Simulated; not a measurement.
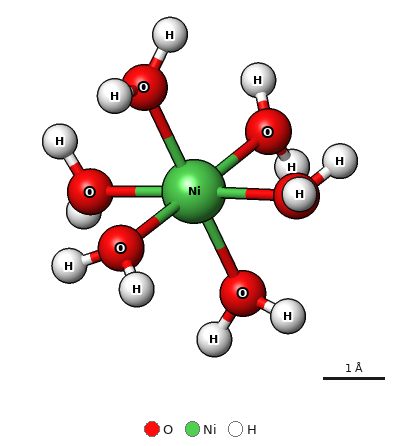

Fig. 1: The starting structure (ball-and-stick view, seen at a tilt). Sticks mark near contacts. Bond lengths as drawn: H–O 0.98 Å and Ni–O 2.08 Å.

## Geometry relaxation of NiH12O6 (charge +2)

- system: NiH12O6, charge +2, multiplicity 3
- method: UKS PBE0-D4/def2-TZVP

The input:
```yaml
crystal:
  periodic: [false, false, false]
  atoms:
    - { symbol: O, position_ang: [-1.04158599, -1.63602981, -0.73600168] }
    - { symbol: O, position_ang: [0.58243532, 0.68802508, -1.86752098] }
    - { symbol: O, position_ang: [1.10200294, 1.6183215, 0.68899045] }
    - { symbol: O, position_ang: [1.51844745, -1.38117127, 0.28947673] }
    - { symbol: O, position_ang: [-1.5069778, 1.41699906, -0.20955727] }
    - { symbol: O, position_ang: [-0.66551202, -0.69786092, 1.84077478] }
    - { symbol: Ni, position_ang: [-0.00307182, 0.00184881, 0.00221965] }
    - { symbol: H, position_ang: [-1.6158548, -2.06905196, -0.06978568] }
    - { symbol: H, position_ang: [-1.52461221, -1.70427783, -1.58507875] }
    - { symbol: H, position_ang: [0.76089676, 0.15460122, -2.66986768] }
    - { symbol: H, position_ang: [1.29088792, 1.36584711, -1.83715504] }
    - { symbol: H, position_ang: [0.56144445, 2.41822502, 0.85951019] }
    - { symbol: H, position_ang: [1.79774549, 1.61810823, 1.37812278] }
    - { symbol: H, position_ang: [1.36304253, -2.24073627, -0.15680294] }
    - { symbol: H, position_ang: [2.48445407, -1.22605955, 0.23624358] }
    - { symbol: H, position_ang: [-2.42294687, 1.37925065, 0.13596322] }
    - { symbol: H, position_ang: [-1.58000696, 1.78173643, -1.11692213] }
    - { symbol: H, position_ang: [-0.00918971, -1.25560577, 2.30959316] }
    - { symbol: H, position_ang: [-1.13943875, -0.20106974, 2.53958759] }
magnetization:
  spin_polarized: true
  initial_magnetization: 2
total_charge: 2
basis:
  gaussian: { orbitals: def2-TZVP }
hamiltonian:
  xc: pbe0
  dispersion: d4
relax:
  f_tol: 0.004
  max_steps: 150
```

Run on 4 threads of AMD EPYC (Zen 5), 128 GiB of memory available, shared host.

Launched with:
```bash
dft run input.yaml --threads 4 --pin off --max-ram 10240MiB --backend cpu --events-out ev --progress --plain --runs-dir out
```

The program's output:
```
The last accepted step is kept in [file] (removed where the run ends without a failure and the disk answers)
Engine: dft, x86_64-unknown-linux-gnu
Functional definition: PBE0
  parameter a = 0.25
  parameter kappa = 0.804
  parameter beta = 0.06672455060314922
  exchange = (1 - a)*pbe_x(kappa = kappa, mu = beta*pi^2/3) + a*exact_x
  correlation = pbe_c(beta = beta)
1972 factors; their error is unknown
mean field evaluation 1: about -53435.2483 eV, gradient 1.5e2 eV
mean field evaluation 2: about -52571.6518 eV, gradient 4.0e2 eV
mean field evaluation 4: about -53421.2792 eV, gradient 1.7e2 eV
mean field evaluation 8: about -53495.4639 eV, gradient 1.8e-1 eV
mean field evaluation 16: about -53494.9680 eV, gradient 3.9e0 eV
mean field -53495.58387638 eV, -1965.9264468477 hartree, gradient 1.0e-5 eV, S^2 2.002631; 6 other end points of the search recorded, 0 dependent functions left out
the calculation of the forces begins
reference -53495.58390884 eV, -1965.9264480409 hartree; 44, 42 occupied and 259, 261 virtual orbitals, 1972 factors
relax step   1: F+E_penalty+E_count = -53495.86746332 eV  Δ(F+E_penalty+E_count) = +0.000e0 eV  max|allowed force component| = 9.072e-1 eV/Å  Δτ_max = 0.0000 Å  (129 SCF iters, accepted)
these checks for a lower state are left out or cut short: starts, cluster_reference, orbital_swaps, neighbouring_geometries, increment
1972 factors; their error is unknown
mean field evaluation 32: about -53495.6552 eV, gradient 6.3e-3 eV
mean field -53495.65518203 eV, -1965.9290672822 hartree, gradient 1.9e-5 eV, S^2 2.002576; 0 other end points of the search recorded, 0 dependent functions left out
the calculation of the forces begins
reference -53495.65521437 eV, -1965.9290684706 hartree; 44, 42 occupied and 259, 261 virtual orbitals, 1972 factors
relax step   2: F+E_penalty+E_count = -53495.93900183 eV  Δ(F+E_penalty+E_count) = -7.154e-2 eV  max|allowed force component| = 3.519e-1 eV/Å  Δτ_max = 0.0528 Å  (74 SCF iters, accepted)
these checks for a lower state are left out or cut short: starts, cluster_reference, orbital_swaps, neighbouring_geometries, increment
1972 factors; their error is unknown
mean field -53495.66685263 eV, -1965.9294961687 hartree, gradient 1.8e-5 eV, S^2 2.002528; 0 other end points of the search recorded, 0 dependent functions left out
the calculation of the forces begins
reference -53495.66688480 eV, -1965.9294973511 hartree; 44, 42 occupied and 259, 261 virtual orbitals, 1972 factors
relax step   3: F+E_penalty+E_count = -53495.95085893 eV  Δ(F+E_penalty+E_count) = -1.186e-2 eV  max|allowed force component| = 1.149e-1 eV/Å  Δτ_max = 0.0566 Å  (73 SCF iters, accepted)
these checks for a lower state are left out or cut short: starts, cluster_reference, orbital_swaps, neighbouring_geometries, increment
1972 factors; their error is unknown
mean field -53495.67110363 eV, -1965.9296523902 hartree, gradient 1.6e-5 eV, S^2 2.002532; 0 other end points of the search recorded, 0 dependent functions left out
the calculation of the forces begins
reference -53495.67113587 eV, -1965.9296535749 hartree; 44, 42 occupied and 259, 261 virtual orbitals, 1972 factors
relax step   4: F+E_penalty+E_count = -53495.95520497 eV  Δ(F+E_penalty+E_count) = -4.346e-3 eV  max|allowed force component| = 5.447e-2 eV/Å  Δτ_max = 0.0359 Å  (72 SCF iters, accepted)
these checks for a lower state are left out or cut short: starts, cluster_reference, orbital_swaps, neighbouring_geometries, increment
1972 factors; their error is unknown
mean field -53495.67140100 eV, -1965.9296633185 hartree, gradient 1.6e-5 eV, S^2 2.002535; 0 other end points of the search recorded, 0 dependent functions left out
the calculation of the forces begins
reference -53495.67143326 eV, -1965.9296645040 hartree; 44, 42 occupied and 259, 261 virtual orbitals, 1972 factors
relax step   5: F+E_penalty+E_count = -53495.95571908 eV  Δ(F+E_penalty+E_count) = -5.141e-4 eV  max|allowed force component| = 9.341e-3 eV/Å  Δτ_max = 0.0118 Å  (75 SCF iters, accepted)
these checks for a lower state are left out or cut short: starts, cluster_reference, orbital_swaps, neighbouring_geometries, increment
1972 factors; their error is unknown
mean field -53495.67149004 eV, -1965.9296665905 hartree, gradient 2.2e-5 eV, S^2 2.002534; 0 other end points of the search recorded, 0 dependent functions left out
the calculation of the forces begins
reference -53495.67152230 eV, -1965.9296677760 hartree; 44, 42 occupied and 259, 261 virtual orbitals, 1972 factors
relax step   6: F+E_penalty+E_count = -53495.95574770 eV  Δ(F+E_penalty+E_count) = -2.862e-5 eV  max|allowed force component| = 7.055e-4 eV/Å  Δτ_max = 0.0035 Å  (65 SCF iters, accepted)
1972 factors; their error is unknown
mean field evaluation 64: about -53436.1269 eV, gradient 1.5e2 eV
```

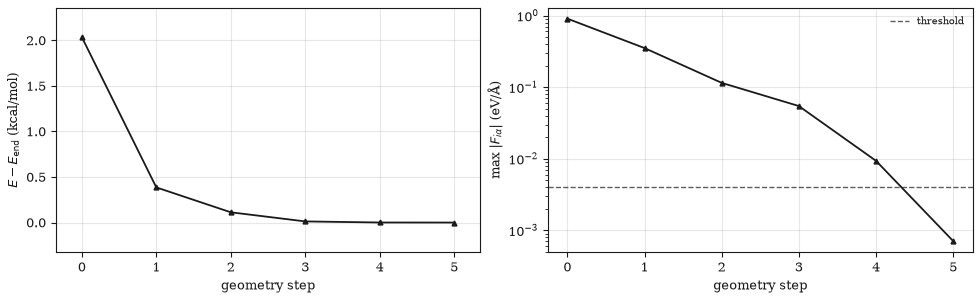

Fig. 2: Progress of the relaxation, step by step (the first geometry is step 0 here and step 1 in the log).

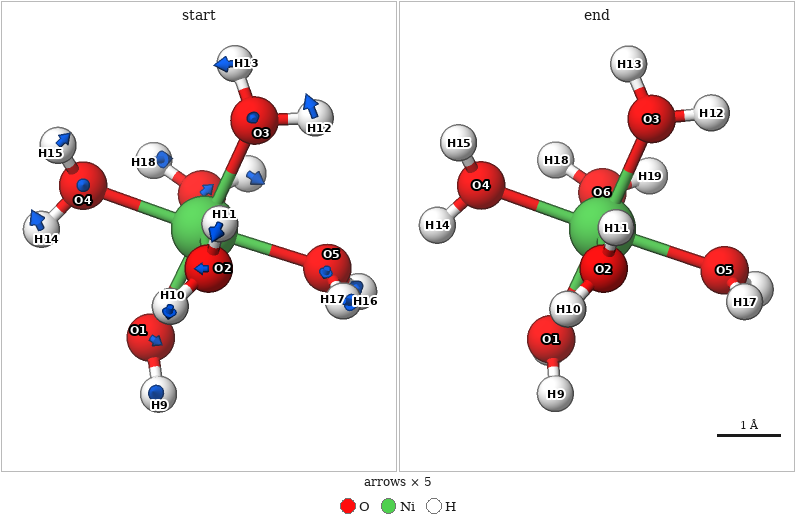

Fig. 3: Before (left) and after (right) the relaxation, at one scale (ball-and-stick view, seen at a tilt). The blue arrows give the displacements, magnified 5 times. After 5 geometry steps the energy has fallen by 2.04 kcal/mol. The largest force component goes from 0.91 to 0.00071 eV/Å. The largest moves after the best rigid fit, 0.086 Å, are those of H12 and H18. Largest moves by element: H 0.086 Å, O 0.053 Å, Ni 0.001 Å. Among the contacts that change: O1–H8 0.980 → 0.966 Å, O1–H9 0.979 → 0.964 Å. Among the angles that change: Ni7–O4–H14 113.9° → 117.4°, O1–Ni7–O5 98.0° → 95.4°. (Atoms are counted from 1 in the order of the input.)

```
mean field -53495.67149004 eV, -1965.9296665905 hartree, gradient 2.3e-5 eV, S^2 2.002534; 7 other end points of the search recorded, 0 dependent functions left out
the calculation of the forces begins
reference -53495.67152230 eV, -1965.9296677760 hartree; 44, 42 occupied and 259, 261 virtual orbitals, 1972 factors
Total energy: -53495.95577996 eV, -1965.9401140524 hartree
Atom 0 at    -1.072915    -1.607259    -0.757683 Å, force    -0.000090     0.000452     0.000531 eV/Å
Atom 1 at     0.609724     0.647781    -1.874090 Å, force     0.000301    -0.000074     0.000706 eV/Å
Atom 2 at     1.104705     1.598434     0.733168 Å, force    -0.000614    -0.000183     0.000072 eV/Å
Atom 3 at     1.546050    -1.358019     0.255352 Å, force    -0.000486     0.000148    -0.000487 eV/Å
Atom 4 at    -1.542953     1.378258    -0.208005 Å, force     0.000255    -0.000366    -0.000239 eV/Å
Atom 5 at    -0.659179    -0.649591     1.860779 Å, force     0.000437     0.000169    -0.000256 eV/Å
Atom 6 at    -0.002650     0.001651     0.001682 Å, force     0.000065    -0.000087    -0.000219 eV/Å
Atom 7 at    -1.646171    -2.087439    -0.146941 Å, force    -0.000038     0.000039    -0.000253 eV/Å
Atom 8 at    -1.471064    -1.686887    -1.632548 Å, force     0.000064    -0.000335    -0.000500 eV/Å
Atom 9 at     0.715966     0.116341    -2.671923 Å, force    -0.000103    -0.000018    -0.000559 eV/Å
Atom 10 at     1.284258     1.337741    -1.908151 Å, force    -0.000102    -0.000041    -0.000241 eV/Å
Atom 11 at     0.633675     2.423210     0.906588 Å, force     0.000212    -0.000105     0.000142 eV/Å
Atom 12 at     1.843799     1.565678     1.351969 Å, force     0.000573     0.000101     0.000030 eV/Å
Atom 13 at     1.436494    -2.234361    -0.134806 Å, force     0.000182    -0.000002     0.000194 eV/Å
Atom 14 at     2.492837    -1.174204     0.263033 Å, force     0.000497    -0.000075     0.000226 eV/Å
Atom 15 at    -2.417796     1.347209     0.196871 Å, force    -0.000438     0.000018     0.000248 eV/Å
Atom 16 at    -1.651338     1.795699    -1.071827 Å, force    -0.000143     0.000051     0.000219 eV/Å
Atom 17 at    -0.069593    -1.225763     2.363378 Å, force    -0.000252     0.000080     0.000068 eV/Å
Atom 18 at    -1.181690    -0.157380     2.504943 Å, force    -0.000319     0.000229     0.000318 eV/Å
Dipole moment:    -0.000619     0.000230     0.000537 e Å
```

Trajectory as extended XYZ (Å, eV, eV/Å), 6 frames, from step=1 to step=6:
```
19
Properties=species:S:1:pos:R:3:forces:R:3 step=1 energy=-53495.86746
O    -1.0416   -1.6360   -0.7360   -0.8449  -0.3181  -0.1248
O     0.5824    0.6880   -1.8675    0.7450   0.0662  -0.5703
O     1.1020    1.6183    0.6890    0.0747   0.5739   0.7062
O     1.5184   -1.3812    0.2895    0.6315  -0.5185  -0.4595
O    -1.5070    1.4170   -0.2096   -0.7841   0.1863  -0.4617
O    -0.6655   -0.6979    1.8408    0.1878   0.0105   0.9072
Ni   -0.0031    0.0018    0.0022    0.0013  -0.0016  -0.0023
H    -1.6159   -2.0691   -0.0698    0.4017   0.2638  -0.4483
H    -1.5246   -1.7043   -1.5851    0.3845   0.0562   0.5480
H     0.7609    0.1546   -2.6699   -0.1822   0.3614   0.5719
H     1.2909    1.3658   -1.8372   -0.5136  -0.4525  -0.0345
H     0.5614    2.4182    0.8595    0.3775  -0.5200  -0.1367
H     1.7977    1.6181    1.3781   -0.4406  -0.0397  -0.5074
H     1.3630   -2.2407   -0.1568    0.1085   0.5842   0.3380
H     2.4845   -1.2261    0.2362   -0.6905  -0.0726   0.0808
H    -2.4229    1.3793    0.1360    0.6680   0.0220  -0.1896
H    -1.5800    1.7817   -1.1169    0.0542  -0.2216   0.6332
H    -0.0092   -1.2556    2.3096   -0.4701   0.3588  -0.3196
H    -1.1394   -0.2011    2.5396    0.2913  -0.3387  -0.5305
19
Properties=species:S:1:pos:R:3:forces:R:3 step=2 energy=-53495.93900
O    -1.0562   -1.6232   -0.7488   -0.3450  -0.1162  -0.0786
O     0.5943    0.6676   -1.8731    0.2866   0.0065  -0.2257
O     1.1059    1.6089    0.7103    0.0488   0.2148   0.3009
O     1.5341   -1.3693    0.2746    0.2534  -0.1851  -0.1800
O    -1.5261    1.3998   -0.2077   -0.3115   0.0599  -0.1692
O    -0.6644   -0.6748    1.8521    0.0673   0.0202   0.3519
Ni   -0.0032    0.0019    0.0023    0.0025  -0.0014  -0.0029
H    -1.6441   -2.0627   -0.1135    0.1650   0.0805  -0.1353
H    -1.4875   -1.7066   -1.6141    0.1613   0.0420   0.2175
H     0.7249    0.1416   -2.6777   -0.0777   0.1151   0.2207
H     1.2998    1.3344   -1.8720   -0.1908  -0.1277   0.0067
H     0.5933    2.4109    0.9010    0.1225  -0.1752  -0.0803
H     1.8320    1.5964    1.3540   -0.1802  -0.0365  -0.2028
H     1.4084   -2.2270   -0.1622    0.0070   0.1875   0.1307
H     2.4897   -1.2025    0.2662   -0.2560  -0.0034   0.0308
H    -2.4169    1.3791    0.1760    0.2531  -0.0098  -0.0569
H    -1.6264    1.7715   -1.0988    0.0484  -0.0606   0.2144
H    -0.0310   -1.2233    2.3421   -0.1590   0.0976  -0.1307
H    -1.1745   -0.1915    2.5209    0.1043  -0.1081  -0.2113
19
Properties=species:S:1:pos:R:3:forces:R:3 step=3 energy=-53495.95086
O    -1.0692   -1.6120   -0.7568   -0.0159  -0.0393   0.1149
O     0.6059    0.6524   -1.8756    0.0375   0.1046   0.0704
O     1.1064    1.6014    0.7280   -0.0926   0.0770  -0.0352
O     1.5448   -1.3613    0.2605   -0.0983  -0.0829  -0.0249
O    -1.5398    1.3850   -0.2077    0.0757   0.0395  -0.1030
O    -0.6613   -0.6566    1.8599    0.0897  -0.0925  -0.0238
Ni   -0.0029    0.0017    0.0019    0.0001  -0.0002  -0.0004
H    -1.6140   -2.1069   -0.1304    0.0141   0.0340  -0.0289
H    -1.4985   -1.6922   -1.6155   -0.0027   0.0196  -0.0737
H     0.7400    0.1284   -2.6725   -0.0152  -0.0731  -0.0586
H     1.2612    1.3621   -1.9006   -0.0135  -0.0354   0.0062
H     0.6324    2.4323    0.8662    0.0168  -0.0458   0.0071
H     1.8255    1.5868    1.3688    0.0583  -0.0377   0.0328
H     1.4159   -2.2442   -0.1105    0.0054   0.0357  -0.0008
H     2.4932   -1.1949    0.2471    0.0798   0.0524   0.0109
H    -2.4245    1.3585    0.1718   -0.0639  -0.0245   0.0620
H    -1.6223    1.8178   -1.0678   -0.0043  -0.0299   0.0282
H    -0.0760   -1.2552    2.3425   -0.0124   0.0335  -0.0127
H    -1.1646   -0.1721    2.5226   -0.0585   0.0649   0.0297
19
Properties=species:S:1:pos:R:3:forces:R:3 step=4 energy=-53495.95520
O    -1.0739   -1.6079   -0.7574   -0.0139  -0.0162   0.0545
O     0.6106    0.6487   -1.8748    0.0246   0.0436   0.0291
O     1.1043    1.5996    0.7337   -0.0461   0.0370  -0.0101
O     1.5464   -1.3596    0.2550   -0.0389  -0.0377  -0.0178
O    -1.5431    1.3800   -0.2103    0.0286   0.0151  -0.0511
O    -0.6577   -0.6516    1.8621    0.0445  -0.0387  -0.0051
Ni   -0.0028    0.0017    0.0018    0.0000  -0.0001  -0.0003
H    -1.6416   -2.0867   -0.1395    0.0173   0.0117  -0.0143
H    -1.4833   -1.6886   -1.6265    0.0019   0.0087  -0.0303
H     0.7236    0.1210   -2.6736   -0.0090  -0.0277  -0.0193
H     1.2861    1.3387   -1.9023   -0.0178  -0.0130   0.0029
H     0.6271    2.4229    0.9005    0.0126  -0.0224  -0.0075
H     1.8369    1.5744    1.3599    0.0241  -0.0173   0.0108
H     1.4313   -2.2342   -0.1387   -0.0011   0.0177   0.0105
H     2.4939   -1.1823    0.2594    0.0271   0.0221   0.0060
H    -2.4202    1.3554    0.1887   -0.0213  -0.0105   0.0256
H    -1.6456    1.7930   -1.0776    0.0047  -0.0081   0.0216
H    -0.0622   -1.2275    2.3590   -0.0142   0.0106  -0.0128
H    -1.1777   -0.1659    2.5124   -0.0231   0.0252   0.0076
19
Properties=species:S:1:pos:R:3:forces:R:3 step=5 energy=-53495.95572
O    -1.0727   -1.6073   -0.7561   -0.0027  -0.0012  -0.0093
O     0.6098    0.6488   -1.8730    0.0002  -0.0052  -0.0083
O     1.1033    1.5990    0.7324    0.0084  -0.0008   0.0051
O     1.5447   -1.3587    0.2552    0.0093   0.0021   0.0009
O    -1.5416    1.3790   -0.2096   -0.0083   0.0000   0.0053
O    -0.6577   -0.6512    1.8603   -0.0064   0.0047   0.0056
Ni   -0.0027    0.0017    0.0017   -0.0008   0.0005   0.0011
H    -1.6445   -2.0881   -0.1446   -0.0018  -0.0004   0.0013
H    -1.4723   -1.6869   -1.6304    0.0014  -0.0006   0.0032
H     0.7162    0.1176   -2.6711   -0.0003   0.0025   0.0022
H     1.2845    1.3386   -1.9066    0.0018   0.0014   0.0001
H     0.6320    2.4239    0.9043   -0.0014   0.0013   0.0011
H     1.8418    1.5671    1.3520   -0.0026   0.0008  -0.0026
H     1.4349   -2.2348   -0.1354   -0.0003  -0.0019  -0.0012
H     2.4916   -1.1753    0.2633   -0.0031  -0.0012   0.0003
H    -2.4163    1.3501    0.1959    0.0031   0.0003  -0.0016
H    -1.6496    1.7959   -1.0737   -0.0002   0.0002  -0.0019
H    -0.0676   -1.2272    2.3624    0.0016  -0.0006   0.0008
H    -1.1816   -0.1608    2.5049    0.0020  -0.0019  -0.0023
19
Properties=species:S:1:pos:R:3:forces:R:3 step=6 energy=-53495.95575
O    -1.0729   -1.6073   -0.7577   -0.0001   0.0005   0.0005
O     0.6097    0.6478   -1.8741    0.0003  -0.0001   0.0007
O     1.1047    1.5984    0.7332   -0.0006  -0.0002   0.0001
O     1.5460   -1.3580    0.2554   -0.0005   0.0001  -0.0005
O    -1.5430    1.3783   -0.2080    0.0003  -0.0004  -0.0002
O    -0.6592   -0.6496    1.8608    0.0004   0.0002  -0.0003
Ni   -0.0027    0.0017    0.0017    0.0001  -0.0001  -0.0002
H    -1.6462   -2.0874   -0.1469    0.0000   0.0000  -0.0003
H    -1.4711   -1.6869   -1.6325    0.0001  -0.0003  -0.0005
H     0.7160    0.1163   -2.6719   -0.0001   0.0000  -0.0006
H     1.2843    1.3377   -1.9082   -0.0001   0.0000  -0.0002
H     0.6337    2.4232    0.9066    0.0002  -0.0001   0.0001
H     1.8438    1.5657    1.3520    0.0006   0.0001   0.0000
H     1.4365   -2.2344   -0.1348    0.0002   0.0000   0.0002
H     2.4928   -1.1742    0.2630    0.0005  -0.0001   0.0002
H    -2.4178    1.3472    0.1969   -0.0004   0.0000   0.0002
H    -1.6513    1.7957   -1.0718   -0.0001   0.0001   0.0002
H    -0.0696   -1.2258    2.3634   -0.0003   0.0001   0.0001
H    -1.1817   -0.1574    2.5049   -0.0003   0.0002   0.0003
```

Results in brief:

| quantity | value |
| --- | --- |
| outcome | converged |
| total energy | −53495.9558 eV |
| mean-field energy | −53495.6715 eV |
| ⟨S²⟩ | 2.003 |
| SCF solution under orbital rotations | stable |
| largest force (length of the vector) at the end | 0.001 eV/Å |
| wall time | 68 s (CPU time 4.3 min) |
| peak memory | 1.7 GiB |
